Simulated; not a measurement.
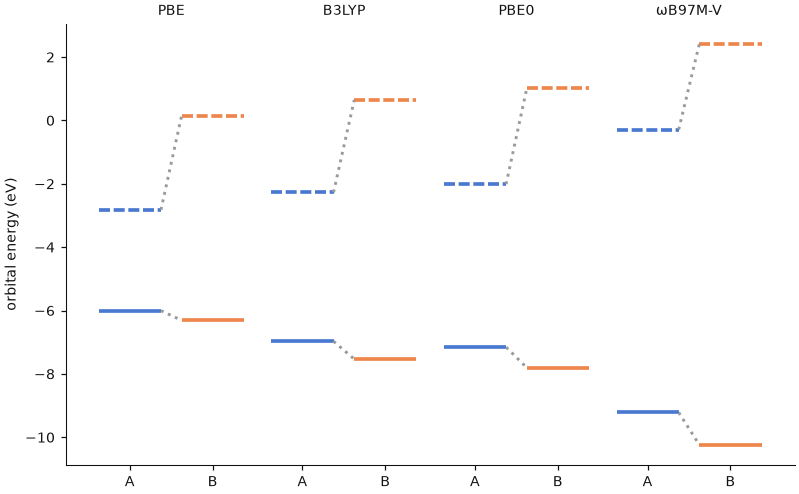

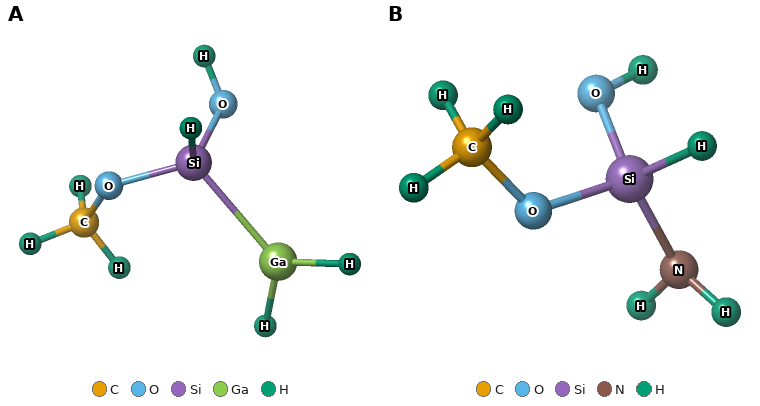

One change: A, CH₇GaO₂Si (SMILES CO[Si@H](O)[GaH2]), becomes B, CH₇NO₂Si (SMILES CO[Si@@H](N)O). GaH₂ on Si is replaced by NH₂. HOMO (solid) and LUMO (dashed) computed in def2-TZVPP at PBE0-D4/def2-TZVP geometries, both minima by their frequencies, gas phase. Empty levels above zero depend strongly on the basis.

What does the change do to HOMO and LUMO?

PBE: the HOMO falls by 0.31 eV, the LUMO rises by 2.97 eV, and the separation goes from 3.18 to 6.47 eV. B3LYP: the HOMO falls by 0.56 eV, the LUMO rises by 2.91 eV, and the separation goes from 4.70 to 8.18 eV. PBE0: the HOMO falls by 0.65 eV, the LUMO rises by 3.03 eV, and the separation goes from 5.15 to 8.82 eV. ωB97M-V: the HOMO falls by 1.02 eV, the LUMO rises by 2.71 eV, and the separation goes from 8.93 to 12.66 eV.

Do the functionals agree on the effect?

They agree on the direction for both levels; the HOMO shift lies between −1.02 and −0.31 eV and the LUMO shift between 2.71 and 3.03 eV, while the separations themselves differ by up to 6.2 eV between functionals.

Note: one conformer of each flexible molecule.
